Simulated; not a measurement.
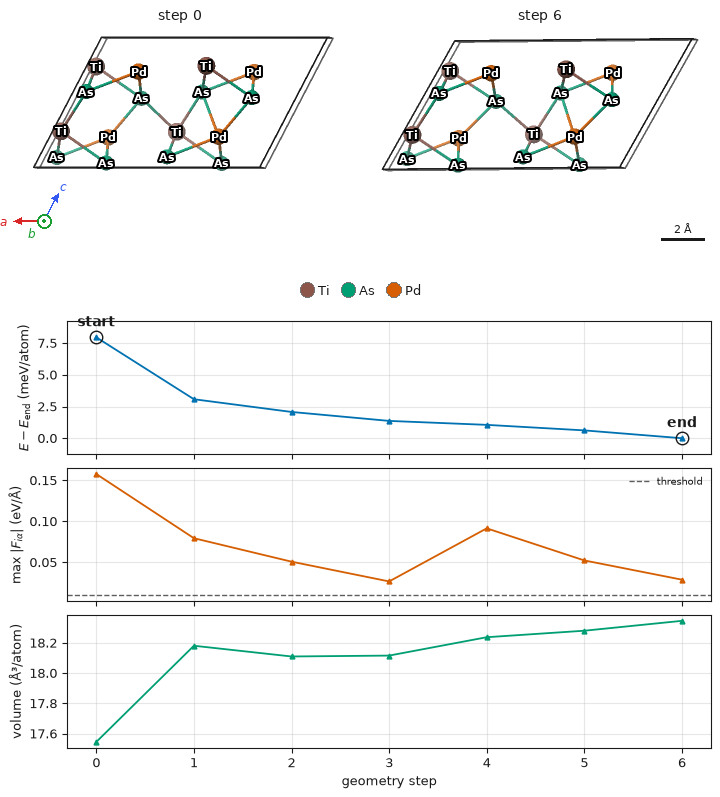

First and last geometry of a relaxation of crystalline TiAs2Pd (built on the VO2F-9 type type), with the history of the run. A ball-and-stick model of the conventional cell (2 times the calculation's cell), seen from a free direction. Lengths and directions refer to the drawn axes.

The calculation used DFT, r2SCAN+rVV10, plane waves, PAW. (plane-wave cutoff 500 eV; k-point mesh 6 × 6 × 4; occupations fermi dirac; smearing width 0.03 eV; no spin polarisation; cell and atoms relaxed; force threshold 0.01 eV/Å; at most 120 steps)

What do the curves and the structures tell?

The run was cut off at its time limit before the relaxation converged, so the last structure is only a point on the way. The energy falls by 8.0 meV per atom in 6 geometry steps. The largest force component goes from 0.16 to 0.029 eV/Å. The pressure goes from 2.13 to 0.04 GPa. The largest moves relative to the cell, 0.16 Å, are those of Ti atoms. By element the largest moves are Ti 0.16 Å, As 0.14 Å, Pd 0.14 Å. The drawn cell changes as follows: a 10.543 → 11.072 Å (+5.0 %), b 4.399 → 4.456 Å (+1.3 %), c 6.829 → 6.866 Å (+0.5 %), β 117.6° → 119.9°; the volume changes by +4.6 %. Some distances before and after: As–Pd 2.543 → 2.608 Å, As–Pd 2.484 → 2.534 Å, As–Pd 2.509 → 2.540 Å, As–Ti 2.564 → 2.538 Å. Bond angles that change, for instance: Ti–As–Pd 78.5° → 88.0°, As–Ti–As 126.5° → 118.7°, As–Pd–As 142.3° → 149.9°. The space group stays Cc (No. 9).

| step | E − E(0), meV/atom | largest force component, eV/Å | pressure, GPa | volume, Å³/atom |
| --- | --- | --- | --- | --- |
| 0 | 0.00 | 0.1577 | 2.13 | 17.545 |
| 1 | -4.88 | 0.0794 | -0.99 | 18.181 |
| 2 | -5.88 | 0.0508 | -0.27 | 18.110 |
| 3 | -6.59 | 0.0267 | 0.21 | 18.116 |
| 4 | -6.90 | 0.0915 | -0.13 | 18.237 |
| 5 | -7.33 | 0.0523 | 0.00 | 18.280 |
| 6 | -7.95 | 0.0288 | 0.04 | 18.345 |

Cost: the r2SCAN+rVV10 relaxation behind this (8 atoms in its input) was stopped at its time limit after 7.7 min of wall time on 4 threads of Intel Xeon at 2.5 GHz (Skylake/Cascade Lake), with a peak memory of 1.3 GiB. Command: `dft run input.yaml --threads 4 --pin off --max-ram 4608MiB --backend cpu --events-out ev --progress --plain --runs-dir out`. The host was shared, and the program was a development build.
